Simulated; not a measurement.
**CH4SSi: ladder of basis sets**

How does the energy of CH4SSi converge with the basis? The task is a ladder of basis sets, for CH4SSi. SMILES: C1[SiH2]S1.

Program: an electronic-structure code, driven from Python. The levels of theory stand in the script. These are calculated values, not measurements.

**1. The structure**

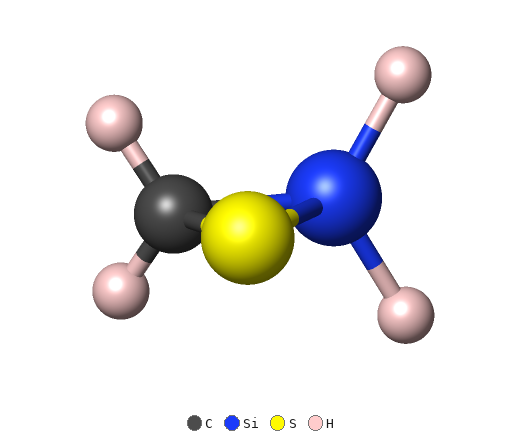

The structure that the script starts from, seen from a chosen angle (carbon dark grey, silicon blue, sulfur yellow, hydrogen pink).

Input file ch4ssi.xyz:

```xyz
7

C    -0.68250   -0.21610   -0.52970
Si    0.73880    0.39640    0.34180
S    -0.57720   -1.33030    0.67220
H    -0.50360   -0.51250   -1.55920
H    -1.60790    0.45240   -0.48720
H     0.59290    1.28290    1.53460
H     2.10070   -0.14070   -0.01820
```

**2. Script**

Contents of run_basis.py:

```python
"""Basis-set convergence for CH4SSi."""

import warnings

import dft as az

XC = "pbe0"

warnings.simplefilter("ignore", az.DeckWarning)

molecule = az.Crystal.molecule_from_extxyz("ch4ssi.xyz")

calculation = molecule.calculation().functional(XC)

energies = {}
for basis in ["cc-pVDZ", "cc-pVTZ"]:
    summary = calculation.basis(gaussian=basis).run().report
    size = summary["n_frozen"] + summary["n_occupied"][0] + summary["n_virtual"][0]
    energies[basis] = (summary["reference_energy_ev"] / 27.211386246, summary["free_energy_ev"] / 27.211386246)
    print(f"{basis:14s} {size:4d} orbitals  reference {energies[basis][0]:14.6f} Ha  total {energies[basis][1]:14.6f} Ha")

last = energies["cc-pVTZ"][1]
for basis, (_, total) in energies.items():
    print(f"{basis:14s} lies {27.211386 * (total - last):9.4f} eV above cc-pVTZ")
```

**3. The run**

Command:

```bash
python run_basis.py
```

Log:

```text
cc-pVDZ          70 orbitals  reference    -727.844406 Ha  total    -727.844406 Ha
cc-pVTZ         154 orbitals  reference    -727.890625 Ha  total    -727.890625 Ha
cc-pVDZ        lies    1.2577 eV above cc-pVTZ
cc-pVTZ        lies    0.0000 eV above cc-pVTZ
```

It took 6.4 s on 1 thread of Arm Neoverse V1, shared host; peak memory 0.32 GiB.

**4. The engine's runs**

One row for each of the 2 runs:

```csv
run,basis,energy (eV),SCF cycles,CPU time (s)
1,cc-pVDZ,-19805.6552,16,1.9
2,cc-pVTZ,-19806.9129,16,4
```

**5. Results**

| quantity | value |
| --- | --- |
| runs compared | 2 |

Against cc-pVDZ: cc-pVTZ -46.2 mHa. The last step alone is -46.22 mHa. From the first set to the last the time grows from 1.9 to 4.0 s. Notes:
- The drop along the ladder measures the basis error, and is no property of the molecule.
- The geometry is a force-field or estimated start, not a minimum of this method, and the last set is no limit. Much of the fall in a total is atomic energy, which cancels in bond and reaction energies.
- For Al to Cl the sets with a tight d function, cc-pV(X+d)Z, are usual.
